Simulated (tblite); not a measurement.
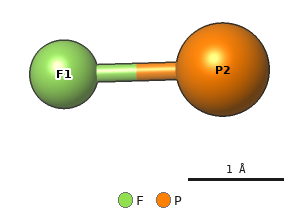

PF (multiplicity 3), before the relaxation. The picture is a ball-and-stick view, seen at a tilt.

All numbers below come from GFN2-xTB geometry optimisation, gas phase (tblite 0.8.0).

```xyz
2

F     0.8402   -0.0031   -0.0026
P    -0.8374    0.0043   -0.0115
```

> What does the optimiser find from here?

The largest moves after the best rigid fit, 0.027 Å, are those of F1 and P2. By element the largest moves are F 0.027 Å, P 0.027 Å. Some distances before and after: F1–P2 1.678 → 1.623 Å. The energy falls by 3.39 kJ/mol in 3 geometry steps. Cost: 0.01 s on 1 thread of Intel(R) Xeon(R) CPU @ 2.80GHz, on a shared host.

Final geometry:

```xyz
2

F     0.8128   -0.0030   -0.0027
P    -0.8100    0.0042   -0.0114
```
